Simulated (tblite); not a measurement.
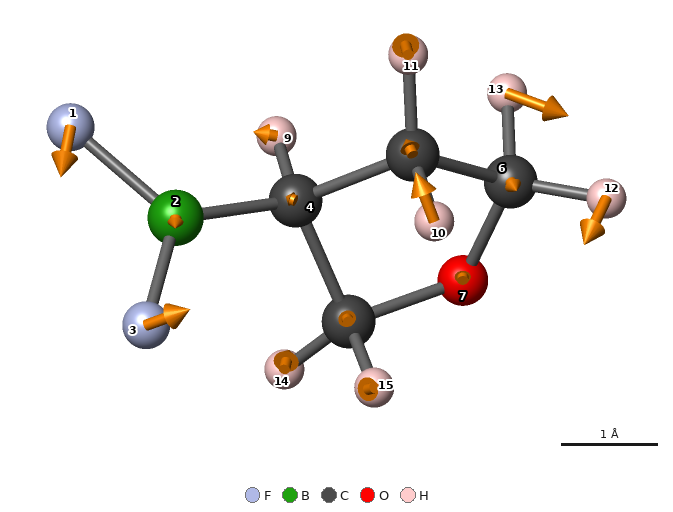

A relaxation of C₄H₇BF₂O. The starting structure is drawn; orange arrows show the displacements, at their true length. The two geometries are superimposed by the best rigid fit.

A ball-and-stick model, seen at a tilt.

These are results of tblite 0.8.0, GFN2-xTB geometry optimisation, gas phase, not measurements. 

Describe the change and its energy.

Answer. After 92 geometry steps the energy has fallen by 1.009 eV. An H atom moves most after the best rigid fit: 0.73 Å. Largest moves by element: H 0.73 Å, F 0.59 Å, C 0.22 Å, O 0.14 Å, B 0.14 Å. Near-neighbour distances that change, for instance: B–F 1.472 → 1.316 Å, B–F 1.429 → 1.317 Å, C–C 1.495 → 1.545 Å, C–H 1.131 → 1.092 Å. Bond angles that change, for instance: C–C–H 103.7° → 112.9°, F–B–C 116.2° → 123.6°, H–C–H 115.0° → 108.5°. Groups turn about C–C by about 30°, C–O by about 25°, C–C by about 25°.

Time and hardware: the GFN2-xTB geometry optimisation behind this (15 atoms in its input) took 0.46 s of wall time on one thread of Arm Neoverse V1, with a peak memory of 0.18 GiB. The host was shared, so the time is rough.
